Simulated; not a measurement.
**LaB6: single-point calculation**

System: LaB6 (Pm-3m, 7 atoms in the cell).
Method: DFT PBEsol, scalar-relativistic, plane waves, PAW, no spin polarisation.

The structure was built on a prototype by a generator; it need not be a known phase. Figures and captions count atoms from 1; the log counts them from 0 in places.

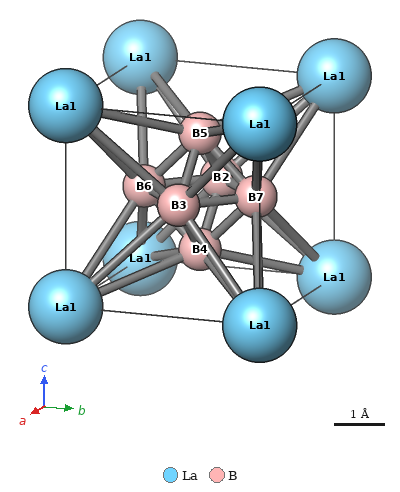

Figure 1. The structure as given in the input (ball-and-stick view of the cell of the calculation, seen slightly off an axis; atoms are numbered from 1 in the order of the input). An atom can appear more than once, as a periodic image.

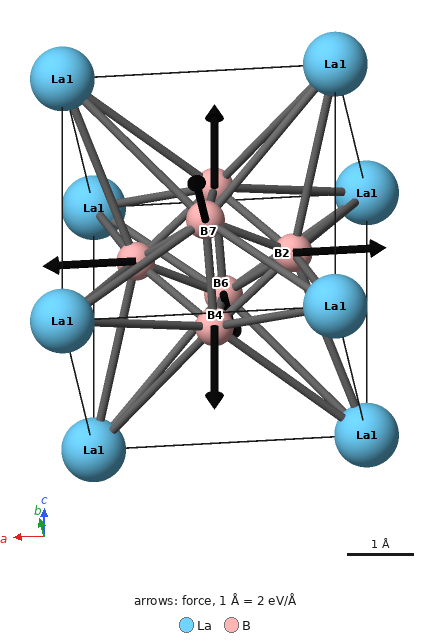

Figure 2. Forces on the atoms as black arrows (ball-and-stick view of the cell of the calculation, seen at an oblique angle; atoms are numbered from 1 in the order of the input). The largest act on all 6 B atoms (2.86 eV/Å). The geometry is not a stationary point of this energy.

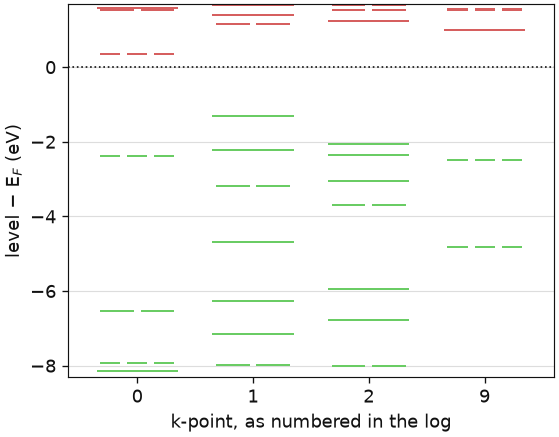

Figure 3. Kohn–Sham levels near the Fermi level (dotted) at the few k-points that the log prints; levels within 0.02 eV of each other stand side by side. The system is metallic on the full mesh.

The input that produced these results follows, with the program's output.

## The input
```yaml
crystal:
  lattice:
    - [4.17080574, 0.0, 0.0]
    - [0.0, 4.17080574, 0.0]
    - [0.0, 0.0, 4.17080574]
  atoms:
    - { symbol: La, position: [0.0, 0.0, 0.0] }
    - { symbol: B, position: [0.2117, 0.5, 0.5] }
    - { symbol: B, position: [0.7883, 0.5, 0.5] }
    - { symbol: B, position: [0.5, 0.5, 0.2117] }
    - { symbol: B, position: [0.5, 0.5, 0.7883] }
    - { symbol: B, position: [0.5, 0.2117, 0.5] }
    - { symbol: B, position: [0.5, 0.7883, 0.5] }
basis:
  ecutwfc: 420
kpoints:
  mp_grid: { grid: [4, 4, 4] }
hamiltonian:
  xc: pbesol
scf:
  occupations: { method: gaussian, width: 0.1 }
output:
  forces: true
  stress: true
  eigenvalues: true
```

Launched with:
```bash
dft run input.yaml --threads 8 --pin off --max-ram 14336MiB --backend cpu --events-out ev --progress --plain --runs-dir out
```

## The program's output
```
Engine: dft, aarch64-unknown-linux-gnu
Pseudopotentials: kind: paw
Pseudopotential: La, paw, valence charge 11, recommended cutoff 420 eV (normal), La.paw
Pseudopotential: B, paw, valence charge 3, recommended cutoff 420 eV (normal), B.paw
Functional definition: PBEsol
  exchange = pbesol_x
  correlation = pbesol_c
Crystal: 7 atoms, lattice volume = 72.554 Å³
Basis set: ecut = 420 eV, 1365 PW (Γ), exchange–correlation on 60×60×60 points (8 copies of the dense FFT grid, shifted against one another)
Bands: 22, of which v1, the nominal top of the filled ones, is band 15 counted from 1 (14 counted from 0)
Symmetry: 48 space group operations
Space group: Pm-3m (ITA 221), of the structure as read, at distance tolerance 4.2e-5 Å
k-points: 10 of 64
Non-local potential: La, projectors of the file, l = 0: 3, l = 1: 2, l = 2: 2, l = 3: 3
Non-local potential: B, projectors of the file, l = 0: 2, l = 1: 2, l = 2: 1
PAW form: soft (Blöchl's): semilocal exchange-correlation on the pseudo side does not see the compensation charge
PAW frozen core: La, regenerated for the run's functional, and the local potential with it (the file was generated under x = pbe(κ = 0.804, μ = 0.2195149727645171), c = pbe(β = 0.06672455060314922))
PAW frozen core: B, regenerated for the run's functional, and the local potential with it (the file was generated under x = pbe(κ = 0.804, μ = 0.2195149727645171), c = pbe(β = 0.06672455060314922))
PAW one-centre angular grid: La, 590 points (default); XC on 64 Gauss nodes
PAW one-centre angular grid: B, 110 points (default); XC on 64 Gauss nodes
Initial density: superposition of atomic densities (neutral atoms: chi_scale 0, normalization atom), corrected by the library's trained network
Initial wavefunctions: pseudopotential atomic-orbital guess
Functional: x = pbesol(κ = 0.804, μ = 0.12345679012345678), c = pbesol(β = 0.046)
SCF iter   1: F=—  HF=-7080.735128 eV  |F-HF|=—  |Δ(HF+E_count)|=         —  Δρ=5.70e-3  dr2=3.75e-2  ethr=1.77e-3  ⟨swp⟩=4.9  Hψ=1009  notcnv=0
preconditioner: auto → Kerker (q_TF=auto, 2.342 Å⁻¹)  [metal: Δε(μ)=0.094 eV  Ē_g=10.531 eV  σ=0.100 eV  W_gap=0.49  n_scr=18 (ndim 8)  ℏωp=22.7 eV  f_vac=0.000  D(μ)=3.38/eV (n_scr^D=26)]
SCF iter   2: F=—  HF=-7080.726616 eV  |F-HF|=—  |Δ(HF+E_count)|=   8.51e-3  Δρ=3.33e-3  dr2=1.43e-2  ethr=1.29e-4  ⟨swp⟩=2.0  Hψ=362  notcnv=0  defer=12
SCF iter   3: F=—  HF=-7080.722032 eV  |F-HF|=—  |Δ(HF+E_count)|=   4.58e-3  Δρ=5.60e-4  dr2=2.81e-4  ethr=4.93e-5  ⟨swp⟩=2.1  Hψ=384  notcnv=0  defer=12
SCF iter   4: F=—  HF=-7080.722032 eV  |F-HF|=—  |Δ(HF+E_count)|=   2.04e-8  Δρ=1.36e-4  dr2=1.23e-5  ethr=9.71e-7  ⟨swp⟩=2.4  Hψ=317  notcnv=0  defer=12
SCF iter   5: F=—  HF=-7080.722054 eV  |F-HF|=—  |Δ(HF+E_count)|=   2.23e-5  Δρ=3.42e-5  dr2=9.10e-7  ethr=4.24e-8  ⟨swp⟩=2.1  Hψ=291  notcnv=0  defer=12
SCF iter   6: F=-7080.722054 eV  HF=-7080.722054 eV  |F-HF|=1.85e-8  |Δ(HF+E_count)|=   4.08e-8  Δρ=9.89e-6  dr2=5.65e-8  ethr=3.45e-10  ⟨swp⟩=9.3  Hψ=1065  notcnv=0
SCF 1 converged in 6 iterations: F = -7080.722054 eV  dr2 = 5.65e-8
  greatest PAW one-centre occupation: 0.971 electrons in one spin orbital (limit 2), on the La atom at site 0 (counted from 0), in its partial waves of l = 0
SCF converged after 6 iterations
Free energy (F): -7080.722054 eV
Harris-Foulkes:  -7080.722054 eV  (|F-HF|=1.85e-8)
Internal energy: -7080.704609 eV  (E = F + TS)
E sigma→0 (E₀):  -7080.713332 eV
Entropy (-TS):   -0.017445 eV (-2.492 meV/atom)
Fermi energy:    11.952540 eV
--- Per-component energies (eV) ---
  E_band       = 38.670285
  E_kinetic    = 495.135717
  E_local      = -421.183982  (includes V_loc(G=0)·N_el)
  E_nonlocal   = 167.334366
  E_hartree    = 130.403339
  E_xc         = -333.598492
  E_vxc        = -380.131991  (∫ρ·V_xc dr)
  E_paw        = -5783.365107  (= ΣΔE_a)
  E_vpaw       = -83.289590  (= ΣTr[D̂ρ^β])
  E_aug_tail   = -0.000019  (compensation charges beyond the density's cutoff)
  E_ewald      = -1335.688206
  E_core_change = 0.257775  (= ΣΔE_core)
  E_smearing   = -0.017445  (= −TS)
  E_closure    = -0.000000  (closes the sum)
  Σ components = -7080.722054   (vs F -7080.722054, Δ=0.00e0)
--- Forces (eV/Å), atoms counted from 1 ---
  atom   1  La    -0.00000000     0.00000000     0.00000000
  atom   2  B     -2.85783267     0.00000000     0.00000000
  atom   3  B      2.85783267    -0.00000000     0.00000000
  atom   4  B     -0.00000000    -0.00000000    -2.85783267
  atom   5  B     -0.00000000     0.00000000     2.85783267
  atom   6  B     -0.00000000    -2.85783267     0.00000000
  atom   7  B      0.00000000     2.85783267     0.00000000
  max |Σ_I F_I| component: 8.90e-16 eV/Å
--- Stress (GPa, compression-positive) ---
       -0.444419       0.000000       0.000000
       -0.000000      -0.444419       0.000000
        0.000000       0.000000      -0.444419
  P = ⅓ Tr σ = -0.4444 GPa (-4.444 kbar)
--- Band table (eV; the first three rows and the last of 10) ---
  k-point 0: bands = ["-21.2377", "-4.9387", "-4.9387", "-4.9387", "-4.2703", "3.8094", "4.0151", "4.0151", "4.0151", "5.4278", "5.4278", "9.5713", "9.5713", "9.5713", "12.2970", "12.2970", "12.2970", "13.4817", "13.4817", "13.5215", "13.6876", "13.6876"]
  k-point 1: bands = ["-21.2262", "-5.4446", "-4.9002", "-4.9002", "-3.7685", "2.1409", "3.9798", "3.9798", "4.7942", "5.6771", "7.2545", "8.7543", "8.7543", "9.7262", "10.6480", "13.0948", "13.0948", "13.3405", "13.6119", "13.7514", "13.7514", "13.7634"]
  k-point 2: bands = ["-21.2146", "-5.7604", "-4.8608", "-4.8608", "-3.4232", "1.3185", "3.9330", "3.9330", "5.1775", "6.0007", "8.2652", "8.2652", "8.8973", "9.5950", "9.9011", "13.1735", "13.4691", "13.4691", "13.6103", "13.6103", "13.7967", "13.8407"]
  k-point 9: bands = ["-21.1711", "-5.2063", "-5.2063", "-5.2063", "-3.6669", "1.9116", "1.9116", "1.9116", "7.1295", "7.1295", "7.1295", "9.4661", "9.4661", "9.4661", "12.9369", "13.4692", "13.4692", "13.4692", "13.4984", "13.4984", "13.4984", "15.8155"]
```

## Results in brief

- outcome: converged
- space group (tolerance 0.01 Å): Pm-3m (221)
- electrons treated: 29
- free energy: −7080.7221 eV
- Fermi energy: 11.953 eV
- gap on the k-point mesh: none (metallic)
- pressure: −0.44 GPa
- largest force (length of the vector): 2.858 eV/Å
- hardware: 8 threads of Arm Neoverse V1, 24 GiB of memory available, shared host
- peak memory: 0.39 GiB

The PBEsol single point behind this (7 atoms in its input) needed 0.47 s of wall time on 8 threads of Arm Neoverse V1. The machine was shared with other jobs. The program was a development build.
